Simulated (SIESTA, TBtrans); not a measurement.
**5 atomic layers of GaAs(001), As-terminated, between Pd(100) leads (relaxed at zero bias, lead layers held): electron transport**

Which level of theory is enough for the transmission of 5 atomic layers of GaAs(001), As-terminated, between Pd(100) leads (relaxed at zero bias, lead layers held)? The current runs along the third cell vector; the first and last atoms are layers of the leads.

Main program and level: SIESTA 5.4.2 and TBtrans 5.4.2; PBE, numerical atomic orbitals (DZP), PseudoDojo norm-conserving files converted to PSML; other levels are named step by step, in the first sound run; inputs show where later runs differ.

In doubt: a PseudoDojo file used here is known to give poor structures and forces, which bears on pressures, cells, forces and phonons.

### 1. Set-up

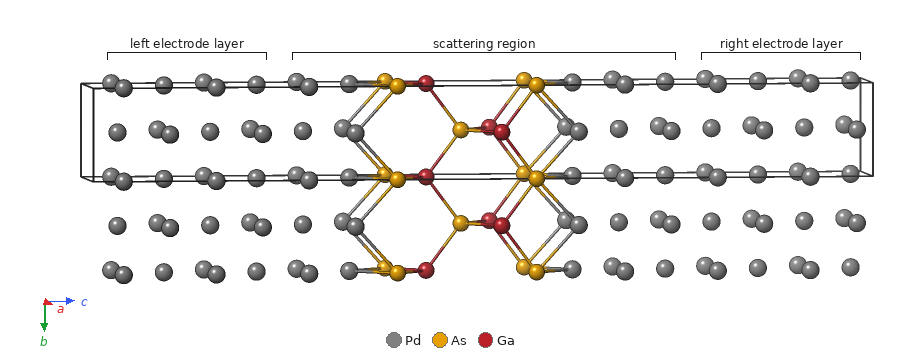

The starting structure, seen from the side, with the c axis across the page (palladium grey, arsenic orange, gallium red). 1×2×1 cells are drawn. Some periodic images of atoms are drawn too.

The cell holds 31 atoms: 26 Pd, 3 As and 2 Ga. Its edges and angles: a = 3.940 Å, b = 3.940 Å, c = 33.125 Å, α = 90.0°, β = 90.0°, γ = 90.0°. Regions: left electrode layer, 8 atoms (8 Pd); scattering region, 15 atoms (10 Pd, 3 As and 2 Ga); right electrode layer, 8 atoms (8 Pd). The structure's axis is c.

### 2. Relaxation with the leads held

The cell was put together by a script, and a conductance hangs on how the channel binds, so the channel relaxes first, in a cell of fixed length. The input lists the atoms that are held; the electrode layers are among them, since they must match the electrode run.

Contents of RELAX.fdf:

```
SystemLabel RELAX
NumberOfAtoms 31
NumberOfSpecies 3
%block ChemicalSpeciesLabel
  1 46 Pd
  2 33 As
  3 31 Ga
%endblock ChemicalSpeciesLabel
LatticeConstant 1.0 Ang
%block LatticeVectors
  3.940000 0.000000 0.000000
  0.000000 3.940000 0.000000
  0.000000 0.000000 33.124943
%endblock LatticeVectors
AtomicCoordinatesFormat Ang
%block AtomicCoordinatesAndAtomicSpecies
  0.000000 0.000000 0.985000 1
  1.970000 1.970000 0.985000 1
  1.970000 0.000000 2.955000 1
  0.000000 1.970000 2.955000 1
  0.000000 0.000000 4.925000 1
  1.970000 1.970000 4.925000 1
  1.970000 0.000000 6.895000 1
  0.000000 1.970000 6.895000 1
  0.000000 0.000000 8.865000 1
  1.970000 1.970000 8.865000 1
  1.970000 0.000000 10.835000 1
  0.000000 1.970000 10.835000 1
  0.000000 0.000000 12.622372 2
  1.970000 0.000000 14.099922 3
  1.970000 1.970000 15.577472 2
  0.000000 1.970000 17.055021 3
  0.000000 0.000000 18.532571 2
  1.970000 0.000000 20.319943 1
  0.000000 1.970000 20.319943 1
  0.000000 0.000000 22.289943 1
  1.970000 1.970000 22.289943 1
  1.970000 0.000000 24.259943 1
  0.000000 1.970000 24.259943 1
  0.000000 0.000000 26.229943 1
  1.970000 1.970000 26.229943 1
  1.970000 0.000000 28.199943 1
  0.000000 1.970000 28.199943 1
  0.000000 0.000000 30.169943 1
  1.970000 1.970000 30.169943 1
  1.970000 0.000000 32.139943 1
  0.000000 1.970000 32.139943 1
%endblock AtomicCoordinatesAndAtomicSpecies
XC.Functional GGA
XC.Authors PBE
PAO.BasisSize DZP
PAO.EnergyShift 0.01 Ry
PAO.SplitNorm 0.15
Mesh.Cutoff 200 Ry
ElectronicTemperature 1200 K
Spin non-polarized
MaxSCFIterations 100
SCF.MustConverge false
SCF.DM.Tolerance 0.001
SCF.H.Tolerance 0.01 eV
SCF.Mixer.Method Pulay
SCF.Mixer.Weight 0.1
SCF.Mixer.History 8
WriteMullikenPop 1
%block kgrid.MonkhorstPack
  4 0 0 0.0
  0 4 0 0.0
  0 0 1 0.0
%endblock kgrid.MonkhorstPack
Diag.ParallelOverK true
MD.TypeOfRun Broyden
MD.Steps 14
MD.MaxForceTol 0.1 eV/Ang
MD.MaxDispl 0.15 Ang
Geometry.Must.Converge false
WriteForces true
WriteMDXmol true
%block Geometry.Constraints
  atom [1 -- 8]
  atom [24 -- 31]
%endblock Geometry.Constraints
```

On the command line:

```console
$ OMP_NUM_THREADS=1 mpirun -n 4 siesta RELAX.fdf > relax.out
```

Output:

```text
[set-up: chosen lines alone; mixer, timer, moment and ruler lines and repeats of a warning are left out throughout]
                           *  WELCOME TO SIESTA  *
reinit: Reading from file RELAX.fdf
reinit: System Label: RELAX
Semicore shell(s) with  8 electrons included in the valence for Pd
Semicore shell(s) with 10 electrons included in the valence for As
Semicore shell(s) with 10 electrons included in the valence for Ga
%block PAO.Basis                 # Define Basis set
# WARNING: This information might be incomplete!
Pd                    5                    # Species label, number of l-shells
 n=4   0   1                         # n, l, Nzeta
   2.568
   1.000
 n=5   0   2                         # n, l, Nzeta
   7.504      5.540
   1.000      1.000
 n=4   1   1                         # n, l, Nzeta
   2.914
   1.000
 n=5   1   1                         # n, l, Nzeta
   7.504
   1.000
 n=4   2   2                         # n, l, Nzeta
   4.908      3.224
   1.000      1.000
As                    4                    # Species label, number of l-shells
 n=4   0   2                         # n, l, Nzeta
   4.878      3.442
   1.000      1.000
 n=4   1   2                         # n, l, Nzeta
   6.330      4.543
   1.000      1.000
 n=3   2   1                         # n, l, Nzeta
   2.547
   1.000
 n=4   2   1                         # n, l, Nzeta
   6.330
   1.000
Ga                    4                    # Species label, number of l-shells
 n=4   0   2                         # n, l, Nzeta
   5.761      4.135
   1.000      1.000
 n=4   1   2                         # n, l, Nzeta
   7.969      5.866
   1.000      1.000
 n=3   2   1                         # n, l, Nzeta
   3.094
   1.000
 n=4   2   1                         # n, l, Nzeta
   7.969
   1.000
%endblock PAO.Basis
siesta: System type = bulk
initatomlists: Number of atoms, orbitals, and projectors:     31   584   558
redata: Spin configuration                          = none
redata: Mesh Cutoff                                 =   200.0000 Ry
redata: Max. number of SCF Iter                     =      100
Total number of electrons:   539.000000
siesta: k-grid: Number of k-points = 11
  [ 1 -- 8 ]
  [ 24 -- 31 ]
                        Begin Broyden opt. move =      0
Attempting to read DM from file... Failed...
InitMesh: MESH = 36 x 36 x 288 = 373248
InitMesh: Mesh cutoff (required, used) =   200.000   208.918 Ry
[...]
iscf     Eharris(eV)        E_KS(eV)     FreeEng(eV)     dDmax    Ef(eV) dHmax(eV)
   scf:    1  -108281.436429  -108559.991118  -108561.538802  0.925539 -4.758125 64.059267
   scf:    2   -33131.193905   -84270.647668   -84271.728331  2.081154 -2.315289**********
   scf:    3  -103602.967767  -108140.037394  -108141.188750  1.891331 -4.230203117.686464
   scf:    4  -108646.063646  -108633.349431  -108634.943798  0.282720 -4.741587 25.358585
   scf:    5  -108478.938367  -108586.764418  -108588.356662  0.058060 -4.763566 48.833245
   scf:    6  -108644.622114  -108645.609541  -108647.232823  0.056225 -4.798212  5.044680
   scf:    7  -108645.876028  -108646.442943  -108648.070210  0.044602 -4.882047  4.959431
   scf:    8  -108644.487246  -108646.378435  -108648.004889  0.019880 -4.909471  5.294596
   scf:    9  -108647.325508  -108647.195616  -108648.816224  0.025775 -4.987275  1.659330
   scf:   10  -108647.177549  -108647.194848  -108648.814361  0.001701 -4.989293  1.433650
   scf:   11  -108647.360126  -108647.366677  -108648.970134  0.035338 -5.072722  1.524268
   scf:   12  -108647.411287  -108647.404872  -108649.010655  0.003352 -5.073678  0.587145
[... 81 or more further cycles, with the geometry moves between them ...]
   scf:    4  -108610.130790  -108630.758275  -108632.280054  0.031620 -5.040585 27.084339
   scf:    5  -108647.140654  -108646.744450  -108648.280008  0.029564 -5.035614  5.477523
   scf:    6  -108646.801276  -108647.267504  -108648.797691  0.010725 -5.040712  5.716633
   scf:    7  -108648.000599  -108647.717963  -108649.248550  0.005076 -5.040326  2.637382
   scf:    8  -108647.842185  -108647.791678  -108649.323005  0.001441 -5.039765  1.985281
   scf:    9  -108647.907401  -108647.866560  -108649.399077  0.001756 -5.038847  0.826108
   scf:   10  -108647.882573  -108647.881067  -108649.414754  0.001073 -5.037770  0.070025
   scf:   11  -108647.879211  -108647.880590  -108649.414621  0.000319 -5.037468  0.100240
   scf:   12  -108647.880923  -108647.880899  -108649.414934  0.000187 -5.037478  0.057985
   scf:   13  -108647.880690  -108647.880817  -108649.415034  0.000406 -5.037366  0.017071
   scf:   14  -108647.880826  -108647.880829  -108649.415030  0.000062 -5.037382  0.025670
   scf:   15  -108647.880734  -108647.880788  -108649.415048  0.000169 -5.037348  0.005993
SCF Convergence by DM+H criterion
max |DM_out - DM_in|         :     0.0001693174
max |H_out - H_in|      (eV) :     0.0059927542
SCF cycle converged after 15 iterations
[...]
siesta: E_KS(eV) =          -108647.8808
[...]
Max    0.076935    constrained
[...]
outcoor: Relaxed atomic coordinates (Ang):
[...]
siesta: Final energy (eV):
siesta:  Band Struct. =  -17021.013232
siesta:       Kinetic =   41758.112207
siesta:       Hartree =   65915.082491
siesta:         Edftu =       0.000000
siesta:       Eso     =       0.000000
siesta:    Ext. field =       0.000000
siesta:         Exch. =  -17032.950962
siesta:         Corr. =   -1007.581921
siesta:     Bulk bias =       0.000000
siesta:   Exch.-corr. =  -18040.532883
siesta:  Ion-electron = -176193.599226
siesta:       Ion-ion =  -22086.943375
siesta:       Ekinion =       0.000000
siesta: D3 dispersion =       0.000000
siesta:         Total = -108647.880788
siesta:         Fermi =      -5.037348
[...]
WARNING: BASIS_ENTHALPY and BASIS_HARRIS_ENTHALPY files are deprecated. They will be removed in future releases.
[...]
Mulliken Atomic Populations:
Atom #   charge [q] valence [e]  Species
     1    -0.000240   18.000240  Pd
     2    -0.001273   18.001273  Pd
     3     0.000564   17.999436  Pd
     4     0.001491   17.998509  Pd
     5     0.000799   17.999201  Pd
     6     0.000982   17.999018  Pd
     7    -0.001142   18.001142  Pd
     8     0.009347   17.990653  Pd
     9    -0.086509   18.086509  Pd
    10     0.004914   17.995086  Pd
    11     0.030664   17.969336  Pd
    12    -0.090867   18.090867  Pd
    13     0.283398   14.716602  As
    14    -0.453468   13.453468  Ga
    15     0.603000   14.397000  As
    16    -0.453650   13.453650  Ga
    17     0.283272   14.716728  As
    18    -0.090897   18.090897  Pd
    19     0.030215   17.969785  Pd
    20    -0.086163   18.086163  Pd
    21     0.004515   17.995485  Pd
    22     0.009081   17.990919  Pd
    23    -0.000864   18.000864  Pd
    24     0.000786   17.999214  Pd
    25     0.001091   17.998909  Pd
    26     0.001178   17.998822  Pd
    27     0.001189   17.998811  Pd
    28     0.000130   17.999870  Pd
    29    -0.000882   18.000882  Pd
    30    -0.000363   18.000363  Pd
    31    -0.000296   18.000296  Pd
--------------------
 Total     0.000000
[...]
Job completed
Job completed
```

Elapsed: 6.9 min, on 4 MPI ranks of Arm Neoverse V1, shared host; peak memory 1.3 GiB.

The steps of the relaxation:

| step | energy less that of the first step (eV) |
| --- | --- |
| 1 | 0.0000 |
| 2 | -0.1679 |
| 3 | -0.4542 |
| 4 | -0.4492 |

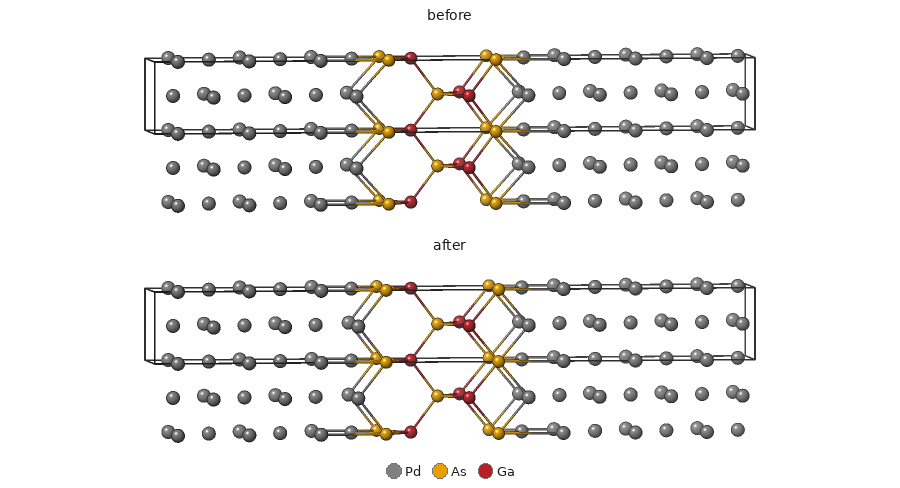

Before and after, at one scale.

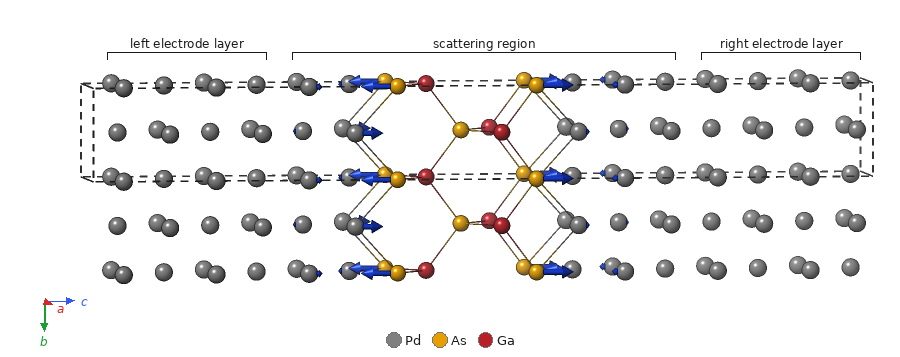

Displacements in the relaxation, exaggerated; the longest in the cell stands for 0.15 Å. 1×2×1 cells are drawn. Some periodic images of atoms are drawn too.

The atoms that moved most (Å):

| atom | dx | dy | dz | length |
| --- | --- | --- | --- | --- |
| As17 | 0.000 | 0.000 | 0.149 | 0.149 |
| As13 | 0.000 | 0.000 | -0.147 | 0.147 |
| Pd12 | 0.000 | 0.000 | 0.100 | 0.100 |
| Pd18 | 0.000 | 0.000 | -0.099 | 0.099 |
| Pd9 | 0.000 | 0.000 | 0.030 | 0.030 |
| Pd20 | 0.000 | 0.000 | -0.029 | 0.029 |
| Pd11 | 0.000 | 0.000 | -0.018 | 0.018 |
| Pd19 | 0.000 | 0.000 | 0.018 | 0.018 |

Final coordinates:

```xyz
31
Lattice="3.9400 0.0000 0.0000 0.0000 3.9400 0.0000 0.0000 0.0000 33.1249" Properties=species:S:1:pos:R:3 pbc="T T T"
Pd    0.0000    0.0000    0.9850
Pd    1.9700    1.9700    0.9850
Pd    1.9700    0.0000    2.9550
Pd    0.0000    1.9700    2.9550
Pd    0.0000    0.0000    4.9250
Pd    1.9700    1.9700    4.9250
Pd    1.9700    0.0000    6.8950
Pd    0.0000    1.9700    6.8950
Pd    0.0000    0.0000    8.8946
Pd    1.9700    1.9700    8.8518
Pd    1.9700    0.0000   10.8170
Pd    0.0000    1.9700   10.9348
As    0.0000    0.0000   12.4752
Ga    1.9700    0.0000   14.1006
As    1.9700    1.9700   15.5786
Ga    0.0000    1.9700   17.0557
As    0.0000    0.0000   18.6813
Pd    1.9700    0.0000   20.2206
Pd    0.0000    1.9700   20.3379
Pd    0.0000    0.0000   22.2608
Pd    1.9700    1.9700   22.3028
Pd    1.9700    0.0000   24.2669
Pd    0.0000    1.9700   24.2550
Pd    0.0000    0.0000   26.2299
Pd    1.9700    1.9700   26.2299
Pd    1.9700    0.0000   28.1999
Pd    0.0000    1.9700   28.1999
Pd    0.0000    0.0000   30.1699
Pd    1.9700    1.9700   30.1699
Pd    1.9700    0.0000   32.1399
Pd    0.0000    1.9700   32.1399
```

This step gave:

| Property | Result |
| --- | --- |
| free energy | -108649.4150 eV |
| Fermi energy | -5.037 eV |
| orbitals | 584 |
| largest force component on a free atom | 0.07694 eV/Å |
| geometry steps | 5 |

The path lists 4 of the run's 5 geometries; the energy of the last one is missing from the table. From the first geometry to the last the energy changes by -0.471 eV.

### 3. The electrode

This step: PBE, numerical atomic orbitals (DZP), PseudoDojo norm-conserving files converted to PSML; periodic bulk run (SIESTA 5.4.2).

System of this step: principal layer of the lead. The cell holds 8 atoms: 8 Pd. Its edges and angles: a = 3.940 Å, b = 3.940 Å, c = 7.880 Å, α = 90.0°, β = 90.0°, γ = 90.0°. The structure's axis is c.

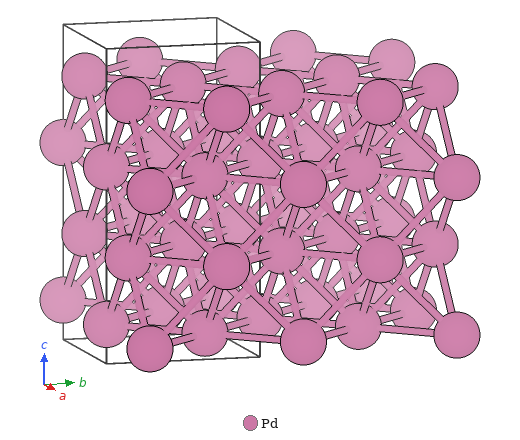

The cell of this step (palladium pink). 2×2×1 cells are drawn. Some periodic images of atoms are drawn too.

First the electrode alone: a periodic run of one principal layer, saved for the self-energies. Its Fermi level is the reference for all that follows.

Contents of ELEC.fdf:

```
SystemLabel ELEC
NumberOfAtoms 8
NumberOfSpecies 3
%block ChemicalSpeciesLabel
  1 46 Pd
  2 33 As
  3 31 Ga
%endblock ChemicalSpeciesLabel
LatticeConstant 1.0 Ang
%block LatticeVectors
  3.940000 0.000000 0.000000
  0.000000 3.940000 0.000000
  0.000000 0.000000 7.880000
%endblock LatticeVectors
AtomicCoordinatesFormat Ang
%block AtomicCoordinatesAndAtomicSpecies
  0.000000 0.000000 0.985000 1
  1.970000 1.970000 0.985000 1
  1.970000 0.000000 2.955000 1
  0.000000 1.970000 2.955000 1
  0.000000 0.000000 4.925000 1
  1.970000 1.970000 4.925000 1
  1.970000 0.000000 6.895000 1
  0.000000 1.970000 6.895000 1
%endblock AtomicCoordinatesAndAtomicSpecies
XC.Functional GGA
XC.Authors PBE
PAO.BasisSize DZP
PAO.EnergyShift 0.01 Ry
PAO.SplitNorm 0.15
Mesh.Cutoff 300 Ry
ElectronicTemperature 300 K
Spin non-polarized
MaxSCFIterations 200
SCF.MustConverge true
SCF.DM.Tolerance 0.0001
SCF.H.Tolerance 0.001 eV
SCF.Mixer.Method Pulay
SCF.Mixer.Weight 0.05
SCF.Mixer.History 10
WriteMullikenPop 1
%block kgrid.MonkhorstPack
  8 0 0 0.0
  0 8 0 0.0
  0 0 12 0.0
%endblock kgrid.MonkhorstPack
Diag.ParallelOverK true
TS.HS.Save true
TS.DE.Save true
```

On the command line:

```console
$ OMP_NUM_THREADS=1 mpirun -n 4 siesta ELEC.fdf > periodic.lead.out
```

Output:

```text
[set-up: chosen lines alone; mixer, timer, moment and ruler lines and repeats of a warning are left out throughout]
                           *  WELCOME TO SIESTA  *
reinit: Reading from file ELEC.fdf
reinit: System Label: ELEC
Semicore shell(s) with  8 electrons included in the valence for Pd
Semicore shell(s) with 10 electrons included in the valence for As
Semicore shell(s) with 10 electrons included in the valence for Ga
%block PAO.Basis                 # Define Basis set
# WARNING: This information might be incomplete!
Pd                    5                    # Species label, number of l-shells
 n=4   0   1                         # n, l, Nzeta
   2.568
   1.000
 n=5   0   2                         # n, l, Nzeta
   7.504      5.540
   1.000      1.000
 n=4   1   1                         # n, l, Nzeta
   2.914
   1.000
 n=5   1   1                         # n, l, Nzeta
   7.504
   1.000
 n=4   2   2                         # n, l, Nzeta
   4.908      3.224
   1.000      1.000
As                    4                    # Species label, number of l-shells
 n=4   0   2                         # n, l, Nzeta
   4.878      3.442
   1.000      1.000
 n=4   1   2                         # n, l, Nzeta
   6.330      4.543
   1.000      1.000
 n=3   2   1                         # n, l, Nzeta
   2.547
   1.000
 n=4   2   1                         # n, l, Nzeta
   6.330
   1.000
Ga                    4                    # Species label, number of l-shells
 n=4   0   2                         # n, l, Nzeta
   5.761      4.135
   1.000      1.000
 n=4   1   2                         # n, l, Nzeta
   7.969      5.866
   1.000      1.000
 n=3   2   1                         # n, l, Nzeta
   3.094
   1.000
 n=4   2   1                         # n, l, Nzeta
   7.969
   1.000
%endblock PAO.Basis
siesta: System type = bulk
initatomlists: Number of atoms, orbitals, and projectors:      8   152   144
redata: Spin configuration                          = none
redata: Mesh Cutoff                                 =   300.0000 Ry
redata: Max. number of SCF Iter                     =      200
Total number of electrons:   144.000000
siesta: k-grid: Number of k-points = 424
Attempting to read DM from file... Failed...
InitMesh: MESH = 48 x 48 x 90 = 207360
InitMesh: Mesh cutoff (required, used) =   300.000   360.524 Ry
[...]
iscf     Eharris(eV)        E_KS(eV)     FreeEng(eV)     dDmax    Ef(eV) dHmax(eV)
   scf:    1   -29450.066745   -29485.292289   -29485.331885  0.466571 -4.824968  2.659064
   scf:    2   -29486.029108   -29485.668582   -29485.708199  0.018758 -4.911695  2.321378
   scf:    3   -29487.309479   -29486.851105   -29486.894308  0.125806 -5.512921  0.027051
   scf:    4   -29486.844147   -29486.848242   -29486.892102  0.005801 -5.543916  0.088212
   scf:    5   -29486.850481   -29486.850116   -29486.894755  0.006351 -5.534620  0.002425
   scf:    6   -29486.848281   -29486.849373   -29486.894194  0.002843 -5.549142  0.050518
   scf:    7   -29486.850560   -29486.850156   -29486.894755  0.002949 -5.534422  0.003205
   scf:    8   -29486.850127   -29486.850142   -29486.894756  0.000171 -5.535401  0.000379
mix: Pulay -- inversion failed, > SVD [rank/size] 4 / 7
   scf:    9   -29486.850152   -29486.850147   -29486.894757  0.000037 -5.535517  0.000171
SCF Convergence by DM+H criterion
max |DM_out - DM_in|         :     0.0000367673
max |H_out - H_in|      (eV) :     0.0001705823
SCF cycle converged after 9 iterations
[...]
siesta: E_KS(eV) =           -29486.8501
[...]
Max    0.006461    constrained
[...]
siesta: Final energy (eV):
siesta:  Band Struct. =   -4726.571936
siesta:       Kinetic =    9874.526635
siesta:       Hartree =    5747.681278
siesta:         Edftu =       0.000000
siesta:       Eso     =       0.000000
siesta:    Ext. field =       0.000000
siesta:         Exch. =   -4340.853594
siesta:         Corr. =    -261.008606
siesta:     Bulk bias =       0.000000
siesta:   Exch.-corr. =   -4601.862201
siesta:  Ion-electron =  -22291.705460
siesta:       Ion-ion =  -18215.490399
siesta:       Ekinion =       0.000000
siesta: D3 dispersion =       0.000000
siesta:         Total =  -29486.850147
siesta:         Fermi =      -5.535517
[...]
WARNING: BASIS_ENTHALPY and BASIS_HARRIS_ENTHALPY files are deprecated. They will be removed in future releases.
[...]
Mulliken Atomic Populations:
Atom #   charge [q] valence [e]  Species
     1     0.000000   18.000000  Pd
     2     0.000000   18.000000  Pd
     3     0.000000   18.000000  Pd
     4     0.000000   18.000000  Pd
     5    -0.000000   18.000000  Pd
     6    -0.000000   18.000000  Pd
     7    -0.000000   18.000000  Pd
     8    -0.000000   18.000000  Pd
--------------------
 Total    -0.000000
[...]
Job completed
Job completed
```

The job ended after 32 s (4 MPI ranks; peak memory 0.89 GiB).

Numbers from this step:

```
free energy                                    : -29486.8948 eV
Fermi energy                                   : -5.536 eV
orbitals                                       : 152
largest coupling past the next principal layer : 0 eV
```

SIESTA lists orbital radii in bohr. The longest on the lead's atoms, 7.50 bohr, is 3.97 Å, so two such orbitals overlap up to 7.94 Å; the nearest atoms of layers two apart are 10.05 Å apart. The projectors of the pseudopotentials let the Hamiltonian reach a little farther than the overlap.

A principal layer may touch only the next one. The stored Hamiltonian has no element past the next layer.

[end of part 1 of 3]

[Logs are printed without paths, hosts, clocks, repeated set-up lines and the standing remarks that a program may print on its own settings, such as how far it seeks lower states.]

[Hosts, paths, dates, database ids (printed as entryN), source tags and the programs' standing remarks are cut or masked in the printed files.]

[The hand estimate by Mott's formula is printed only where it lies within 25 % of the full integral.]
